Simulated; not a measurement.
**Run report: CHCuO (charge −1), single-point calculation**

CHCuO (Cu(CO)H), charge −1, multiplicity 2, set up with UKS RPBE/6-31G*.

The geometry comes from this level: PBE0-D4/def2-TZVP.

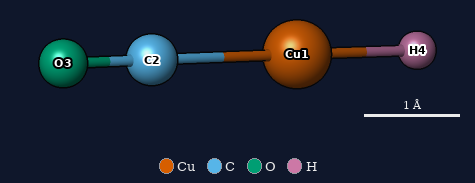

**Figure 1.** The structure as given in the input (ball-and-stick view, seen at an oblique angle; atoms are numbered from 1 in the order of the input). Sticks mark near contacts. Bond lengths as drawn: Cu–H 1.52 Å, C–Cu 1.84 Å and C–O 1.12 Å.

Input file
```yaml
crystal:
  periodic: [false, false, false]
  atoms:
    - {symbol: Cu, position_ang: [-0.009030, 0.007753, -0.822005]}
    - {symbol: C, position_ang: [0.008505, -0.006003, 1.022167]}
    - {symbol: O, position_ang: [0.021012, -0.017009, 2.146189]}
    - {symbol: H, position_ang: [-0.020486, 0.015249, -2.346351]}
basis:
  gaussian: {orbitals: "6-31G*"}
total_charge: -1
magnetization: {spin_polarized: true, initial_magnetization: 1}
hamiltonian: {xc: {name: RPBE}}
charge: 1
output: {forces: true}
```

Run on 4 threads of Arm Neoverse V2, 23 GiB of memory available, shared host.

Launched with:
```bash
dft run in.yaml --threads 4 --pin off --events-out ev --progress --plain --max-ram 3916MiB
```

The program's output
```
Error: YAML parse error: error: line 13 column 1: unknown field `charge`, expected one of crystal, accuracy, basis, kpoints, hamiltonian, magnetization, projection, total_charge, correlation, batch, efield, external_charges, scf, relax, neb, saddle, md, ramp, phonons, dielectric, real_time, elastic, magnetic_configurations, gw, evaluate, workflow, output, checkpoint, execution
  --> <input>:13:1
   |
11 | magnetization: {spin_polarized: true, initial_magnetization: 1}
12 | hamiltonian: {xc: {name: RPBE}}
13 | charge: 1
   | ^ unknown field `charge`, expected one of crystal, accuracy, basis, kpoints, hamiltonian, magnetization, projection, total_charge, correlation, batch, efield, external_charges, scf, relax, neb, saddle, md, ramp, phonons, dielectric, real_time, elastic, magnetic_configurations, gw, evaluate, workflow, output, checkpoint, execution
14 | output: {forces: true}
   |
```

What the run reported

| quantity | value |
| --- | --- |
| outcome | refused by the program |

Diagnosis

A setting was made wrong on purpose: key. The program refused the input: “YAML parse error: error: line 13 column 1: unknown field `charge`, expected one of crystal, accuracy, basis, kpoints, hamiltonian, magnetization, projection, total_charge, correlation, batch, efield, external_charges, scf, relax, neb, saddle, md, ramp, phonons, dielectric, real_time, elastic, magnetic_configurations, …”

Timing: the run behind this (4 atoms in its input) lasted 0.05 s of wall time on 4 threads of Arm Neoverse V2. The machine was shared with other jobs. The program was a development build.
